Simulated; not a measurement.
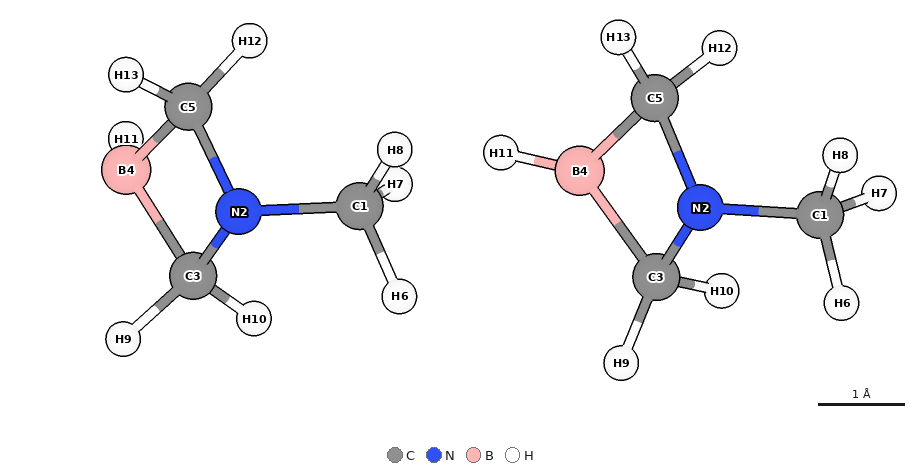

Two geometries of C3H8BN (coarse preliminary run), drawn at one scale. One is the start of a relaxation, the other its converged end. The picture is a ball-and-stick view, seen at a tilt.

The calculation used RKS PBE-D4/def2-SVP. Settings: force threshold 0.03 eV/Å; at most 200 steps.

### Which one is relaxed?

The right one is the relaxed one. The start comes from a force field. The atom that moves furthest after the best rigid fit is H11 (1.10 Å). Largest moves by element: H 1.10 Å, C 0.25 Å, N 0.19 Å, B 0.16 Å. Near-neighbour distances that change, for instance: B4–C5 1.652 → 1.581 Å, C1–H6 1.180 → 1.110 Å, B4–H11 1.144 → 1.212 Å, C3–H9 1.172 → 1.113 Å. Bond angles that change, for instance: B4–C3–H9 107.3° → 123.9°, B4–C5–H13 111.6° → 123.8°, C5–B4–H11 127.1° → 136.6°. Among other motions, torsion angles change about N2–C5 by about 25°. The energy falls by 1.420 eV in 9 accepted moves (10 points after the start). Largest force component: 4.8 eV/Å at the start, 0.021 eV/Å at the end. The line search rejected the trial step at point 7 of the run, counted from 0. The run took roughly 50 core-seconds on a shared host.
